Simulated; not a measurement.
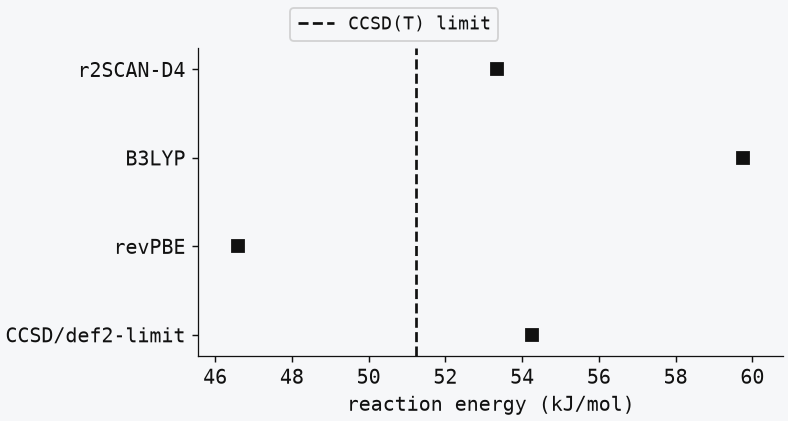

Electronic reaction energy of SiHSF₃ (F[Si](F)(F)S) + HCl (Cl) → SiHSClF₂ (F[Si](F)(S)Cl) + HF (F) (SMILES in brackets) at several levels (functionals in def2-TZVPP unless a basis is named), isolated molecules at PBE0-D4 triple-zeta geometries, minima by their frequencies, no zero-point or thermal terms. The line is frozen-core CCSD(T) at the basis limit (MP2 extrapolated from triple and quadruple zeta, plus CCSD(T) less MP2 in a smaller set). No dispersion term is added to B3LYP and revPBE. The limit lies 5.0 kJ/mol from CCSD(T)/def2-TZVPP, so the line itself is uncertain by a part of that.

### What do zero-point energy and temperature add?

Zero-point change 3.6 kJ/mol; at 298.15 K and 1 bar the CCSD(T) limit plus thermal terms gives an enthalpy of reaction of 55.8 and a free energy of 56.3 kJ/mol (harmonic PBE0-D4 modes, ideal gas).

### Give the values.

```csv
level,kJ/mol,less CCSD(T) limit
r2SCAN-D4,53.3,2.1
B3LYP,59.8,8.5
revPBE,46.6,−4.6
CCSD/def2-limit,54.3,3.0
CCSD(T) limit,51.2,0.0
```
